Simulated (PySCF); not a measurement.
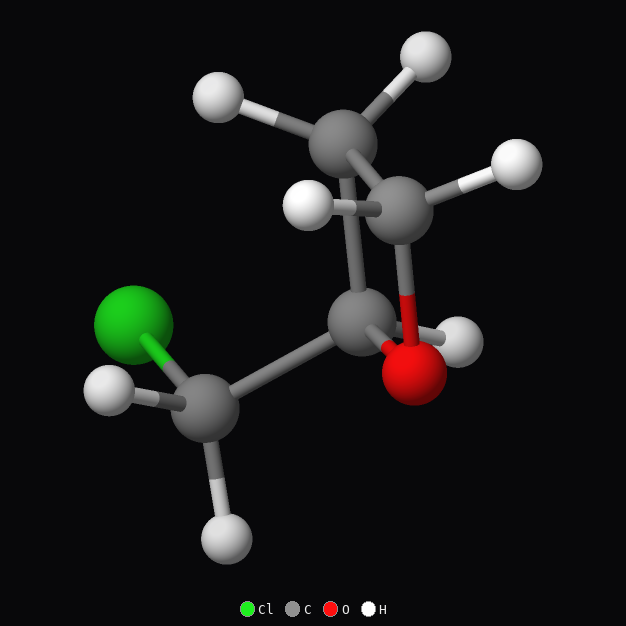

The computed structure is the end point of a GFN2-xTB optimisation. No frequency run is at hand to confirm it as a minimum. Properties computed with B3LYP/def2-SVPD, gas phase (PySCF 2.14.0). Excitations: vertical, linear response.

Estimate the mean static polarisability.

64.6 bohr³.

What is the lowest vertical singlet excitation?

6.43 eV.

What is the HOMO energy (Kohn–Sham orbital)?

−7.36 eV.

What is the dipole moment?

1.49 D.

The TDDFT B3LYP/def2-SVPD run behind this (13 atoms in its input) took 22 s of wall time on one thread of Arm Neoverse V2, with a peak memory of 0.74 GiB. The host was shared with other jobs, which can slow a run.
